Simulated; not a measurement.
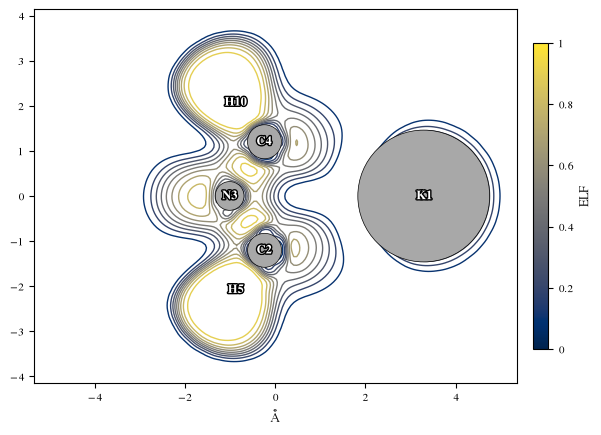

K···C$_{2}$H$_{7}$N (SMILES [K+].CNC) (charge +1). Electron localisation function on the plane of atoms N3, C2 and H5. Grey discs cover the atomic cores.

Geometry: PBE0-D4/def2-TZVP.

Level of theory: RKS PBE0-D4/def2-TZVPPD.

```yaml
atoms:
  - { symbol: K, position_ang: [-1.1175, 0.1288, -3.1051] }
  - { symbol: C, position_ang: [-0.1326, 1.1726, 0.3384] }
  - { symbol: N, position_ang: [0.2326, -0.0560, 0.9781] }
  - { symbol: C, position_ang: [0.1755, -1.2082, 0.1289] }
  - { symbol: H, position_ang: [0.0118, 2.0171, 1.0124] }
  - { symbol: H, position_ang: [-1.2011, 1.1564, 0.0834] }
  - { symbol: H, position_ang: [0.4528, 1.3908, -0.5829] }
  - { symbol: H, position_ang: [1.1265, 0.0188, 1.4423] }
  - { symbol: H, position_ang: [-0.8678, -1.4189, -0.1433] }
  - { symbol: H, position_ang: [0.5435, -2.0916, 0.6508] }
  - { symbol: H, position_ang: [0.7764, -1.1098, -0.8030] }
```

> Read the bonding off the picture.

- The section cuts through K, C, N and H sites.
- C–N (1.43 Å): the ELF peaks at about 0.95 between the atoms (localised, covalent bonding).
- C–H (1.09 Å): the ELF climbs to about 1 towards the hydrogen, as it does in any bond to H: an ordinary covalent bond to hydrogen.

The PBE0-D4/def2-TZVPPD run behind this (11 atoms in its input) took 3.6 s of wall time on 4 threads of Arm Neoverse V1. Command: `dft run in.yaml --threads 4 --pin off --events-out ev --progress --plain --max-ram 9574MiB`. The host was shared, and the program was a development build.
